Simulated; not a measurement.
# A series on the rocksalt structure: YS, YSe, YTe: table of relaxed lattice constants and trends, by script

The task is a table of relaxed lattice constants and trends, for a series on the rocksalt structure: YS, YSe, YTe.

All numbers are computed with the Python package of the program. Level of theory: DFT r2SCAN, plane waves, PAW.

**1. The system**

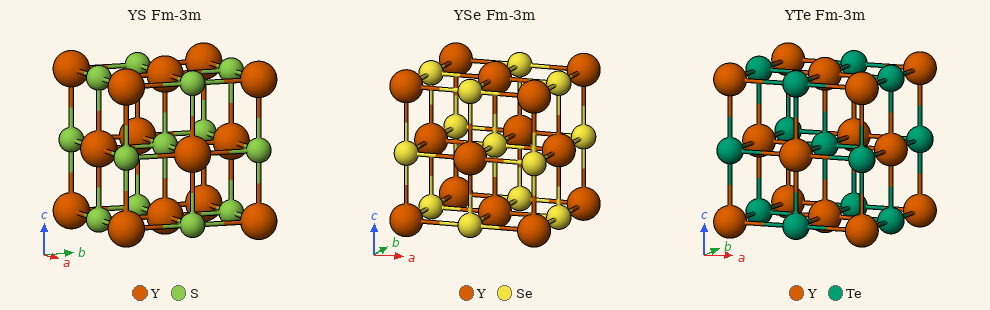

The starting structures, one conventional cell each, each at its own scale.

No structure file is read: the coordinates are typed or built in the script.

**2. The script**

The input, ys.py:

```python
"""A chemical series on the rocksalt structure: relaxed cells and their trends."""

import dft as az
import numpy as np
from tabulate import tabulate

FUNCTIONAL = "r2SCAN"
SCF_TOL = 1e-10
ECUT = 600
KSPACING = 0.15
FILLING = "gaussian"
WIDTH_EV = 0.1


def rocksalt(A, B, a):
    return (
        az.Lattice.fcc(a)
        .space_group(225)
        .atom(A, (0, 0, 0))
        .atom(B, (0.5, 0.5, 0.5))
        .primitive()
    )


def solve(name, crystal, relax=True):
    calc = (
        crystal.calculation()
        .functional(FUNCTIONAL)
        .scf(tolerance=SCF_TOL)
        .basis(ECUT)
        .kpoints(spacing=KSPACING)  # sampling of the Brillouin zone
        .occupations(FILLING, width=WIDTH_EV)  # the run then minimises F = E - TS
        .stress()  # GPa
        .band_table()  # levels at the mesh points
    )
    if relax:
        calc = calc.relax(force_tolerance=0.03, max_steps=60, cell=True)
    return calc.run()

def bulk_modulus(name, outcome, step=0.01):
    # B = -V dP/dV from the pressures of two uniformly scaled cells, atoms held at their fractions
    pressure = []
    for factor in (1 - step, 1.0, 1 + step):
        cell = az.Crystal(lattice=az.Lattice.of(outcome.lattice.cell_ang * factor ** (1 / 3)))
        for site in outcome.report["lattice"]["sites"]:
            cell = cell.atom(site["symbol"], site["position_frac"])
        pressure.append(np.trace(solve(name, cell, relax=False).report["stress_gpa"]) / 3)
    slope, bend = (pressure[0] - pressure[2]) / (2 * step), abs(pressure[0] + pressure[2] - 2 * pressure[1])
    # a jump of mesh or basis between the cells shows as a kink: no modulus then
    return float(slope) if bend < 12 * step**2 * abs(slope) + 0.15 and abs(pressure[1]) < 1.5 else float("nan")

def relaxed_twice(name, crystal):
    # the second pass draws mesh and plane waves anew for the relaxed cell
    first = solve(name, crystal)
    again = az.Crystal(lattice=az.Lattice.of(first.lattice.cell_ang))
    for site in first.report["lattice"]["sites"]:
        again = again.atom(site["symbol"], site["position_frac"])
    return solve(name, again)


def volume_per_atom(outcome):
    return abs(np.linalg.det(outcome.lattice.cell_ang)) / len(outcome.lattice.sites)

# rough a for each member; the cell is relaxed
phases = {}
phases["YS"] = rocksalt("Y", "S", 5.47)
phases["YSe"] = rocksalt("Y", "Se", 5.75)
phases["YTe"] = rocksalt("Y", "Te", 6.08)

done = {}
for name, crystal in phases.items():
    try:
        done[name] = relaxed_twice(name, crystal)
    except az.NonConvergedError as error:
        print(name, "did not converge:", str(error)[:120])

rows = [(name, (4 * len(o.lattice.sites) * volume_per_atom(o)) ** (1 / 3), volume_per_atom(o), bulk_modulus(name, o)) for name, o in done.items()]
print(tabulate(rows, headers=["compound", "a (A)", "V (A^3/atom)", "B (GPa)"], floatfmt=".4f", tablefmt="rst"))
```

**3. The input behind the calls**

The engine receives this input (first run):

```yaml
crystal:
  lattice:
    bravais: fcc
    a: 5.47
  space_group: 225
  atoms:
    - { symbol: "Y", position: [0.0, 0.0, 0.0] }
    - { symbol: S, position: [0.5, 0.5, 0.5] }
  reduce_to_primitive: true
basis:
  ecutwfc: 600.0
kpoints:
  mp_grid:
    kspacing: 0.15
hamiltonian:
  xc: r2scan
scf:
  convergence:
    dr2_threshold: 1.0e-10
  occupations:
    method: gaussian
    width: 0.1
relax:
  f_tol: 0.03
  max_steps: 60
  cell: {}
output:
  stress: true
  eigenvalues: true
```

**4. Launch**

Launch:

```
> python ys.py
```

What it wrote:

```text
==========  =======  ==============  =========
compound      a (A)    V (A^3/atom)    B (GPa)
==========  =======  ==============  =========
YS           5.5267         21.1015    99.3930
YSe          5.7598         23.8858    84.0329
YTe          6.1642         29.2778    66.0225
==========  =======  ==============  =========
```

Wall time 6.9 min (1 thread of Arm Neoverse V1, shared host); peak memory 0.78 GiB.

**5. What each run gave**

The 15 runs, in the order started:

```
run   kind of run         system  energy (eV/atom)  final volume (Å³/atom)  pressure (GPa)  SCF cycles in all  CPU time (s)
  1    relaxation   YS (2 atoms)        -2385.0469                   21.10           -0.04                 30            51
  2    relaxation   YS (2 atoms)        -2385.0469                   21.10           -0.04                 12            26
  3    relaxation  YSe (2 atoms)        -4670.9456                   23.89            0.00                 30            63
  4    relaxation  YSe (2 atoms)        -4670.9456                   23.89            0.00                 13            32
  5    relaxation  YTe (2 atoms)        -5428.8076                   29.28            0.01                 41            76
  6    relaxation  YTe (2 atoms)        -5428.8076                   29.28            0.01                 13            32
  7  single point   YS (2 atoms)        -2385.0462                   20.89            0.98                  9            12
  8  single point   YS (2 atoms)        -2385.0469                   21.10           -0.04                  9            12
  9  single point   YS (2 atoms)        -2385.0462                   21.31           -1.00                  9            13
 10  single point  YSe (2 atoms)        -4670.9449                   23.65            0.86                 10            16
 11  single point  YSe (2 atoms)        -4670.9456                   23.89            0.00                 10            16
 12  single point  YSe (2 atoms)        -4670.9449                   24.12           -0.82                 10            16
 13  single point  YTe (2 atoms)        -5428.8070                   28.99            0.69                 10            16
 14  single point  YTe (2 atoms)        -5428.8076                   29.28            0.01                 10            16
 15  single point  YTe (2 atoms)        -5428.8070                   29.57           -0.63                 10            16
```

Energies are free energies F = E - TS of the smeared occupations. Totals carry meaning only in balanced differences at one level of theory.

**6. Path of the relaxation of run 3**

The steps of the relaxation:

| step | E - E(step 1) (eV/cell) | largest force component (eV/Å) | pressure (GPa) | volume (Å³) |
| --- | --- | --- | --- | --- |
| 1 | 0.0000 | 0.0000 | 0.43 | 47.53 |
| 2 | 0.0002 | 0.0000 | -0.53 | 48.07 |
| 3 | -0.0003 | 0.0000 | 0.00 | 47.77 |
| 4 | -0.0003 | 0.0000 | 0.00 | 47.77 |

Step 1 is the start. Step 4 repeats the geometry before it on a plane-wave basis chosen anew for that cell, so its energy need not be comparable with the rows above. Step 2 was tried and not accepted.

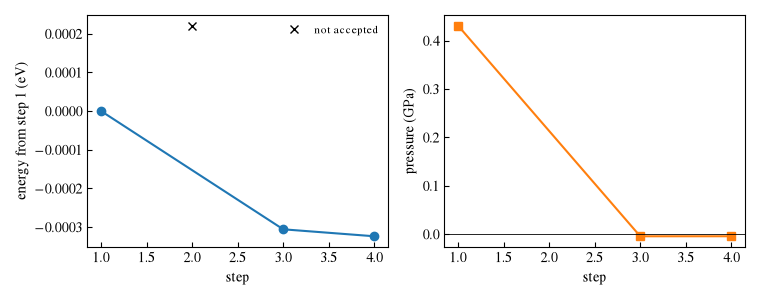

Energy and pressure along the relaxation.

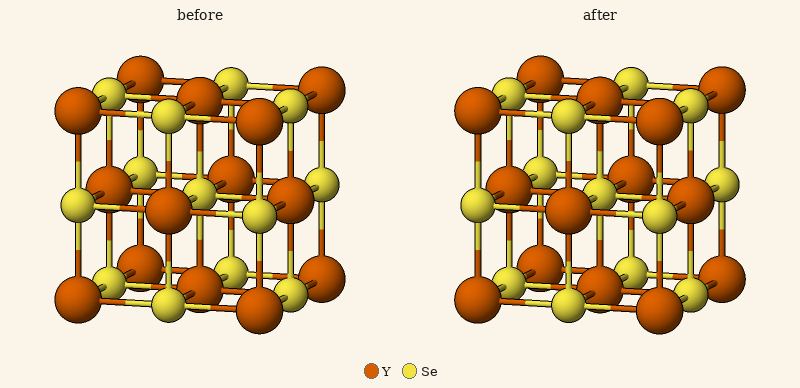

Before and after, at one scale. The change is too small to see at this scale.

Lengths and angles in the start's conventional setting:

|  | before | after | change |
| --- | --- | --- | --- |
| a (Å) | 5.750 | 5.760 | +0.2 % |
| b (Å) | 5.750 | 5.760 | +0.2 % |
| c (Å) | 5.750 | 5.760 | +0.2 % |
| volume (Å³/atom) | 23.76 | 23.89 | +0.5 % |
| shortest distance (Å) | 2.875 | 2.880 | +0.2 % |
| space group (0.01 Å) | Fm-3m | Fm-3m | same |

The run keeps the 48 symmetry operations of the start, so it could not have lowered the symmetry.

**7. The relaxation of run 4, step by step**

Relaxation path:

| step | energy from step 1 (eV/cell) | largest force component (eV/Å) | pressure (GPa) | volume (Å³) |
| --- | --- | --- | --- | --- |
| 1 | 0.0000 | 0.0000 | 0.00 | 47.77 |
| 2 | 0.0000 | 0.0000 | 0.00 | 47.77 |

Step 1 is the start. Step 2 repeats the geometry before it on a plane-wave basis chosen anew for that cell, so its energy need not be comparable with the rows above.

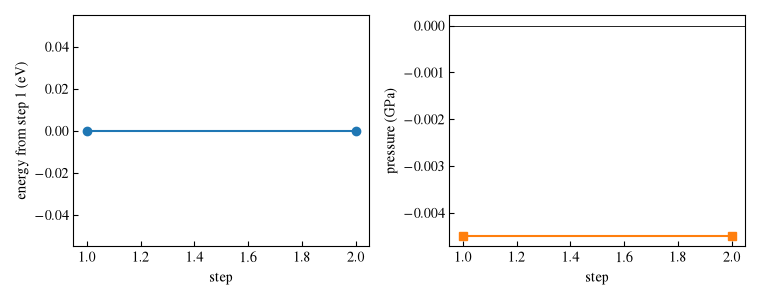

Energy and pressure along the relaxation.

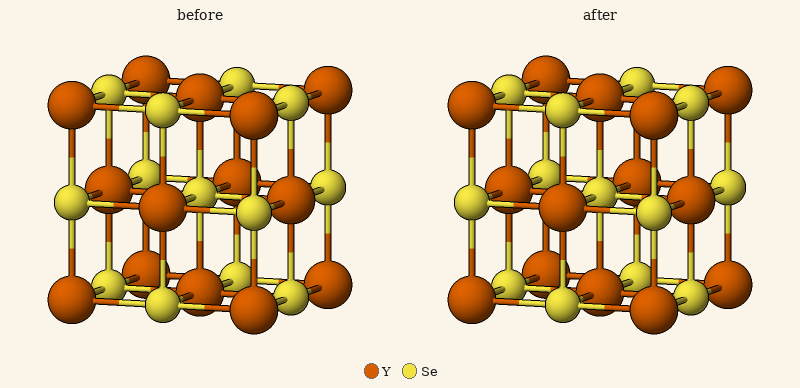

Before and after, at one scale. The change is too small to see at this scale.

Lengths and angles in the start's conventional setting:

|  | before | after | change |
| --- | --- | --- | --- |
| a (Å) | 5.760 | 5.760 | 0.0 % |
| b (Å) | 5.760 | 5.760 | 0.0 % |
| c (Å) | 5.760 | 5.760 | 0.0 % |
| volume (Å³/atom) | 23.89 | 23.89 | 0.0 % |
| shortest distance (Å) | 2.880 | 2.880 | 0.0 % |
| space group (0.01 Å) | Fm-3m | Fm-3m | same |

Forces and stress were held to the start's 48 operations: a distortion of lower symmetry was not tested.

**8. Outcome**

| quantity | value |
| --- | --- |
| runs compared | 15 |
| YS (run 1): relaxed volume, space group | 21.10 Å³/atom, Fm-3m |
| YS (run 2): relaxed volume, space group | 21.10 Å³/atom, Fm-3m |
| YSe (run 3): relaxed volume, space group | 23.89 Å³/atom, Fm-3m |
| YSe (run 4): relaxed volume, space group | 23.89 Å³/atom, Fm-3m |
| YTe (run 5): relaxed volume, space group | 29.28 Å³/atom, Fm-3m |
| YTe (run 6): relaxed volume, space group | 29.28 Å³/atom, Fm-3m |

In words: From smallest to largest: YS (21.10 Å³), YSe (23.89 Å³) and YTe (29.28 Å³). The largest is 39 % above the smallest. In run 3, over 1 move the cell grew by 0.5 % in volume, and the space group stayed Fm-3m. Run 4: The relaxation took 0 moves; the largest shift is 0.000 Å. The start was already close to the minimum. No spin polarisation was allowed. The bulk modulus is taken at fixed shape and positions, an upper value where these are free. Pressure is positive in compression. The cells are built on a prototype by substitution; a member may or may not take this structure in nature. Whether this is the phase that is stable at ambient conditions was not tested.
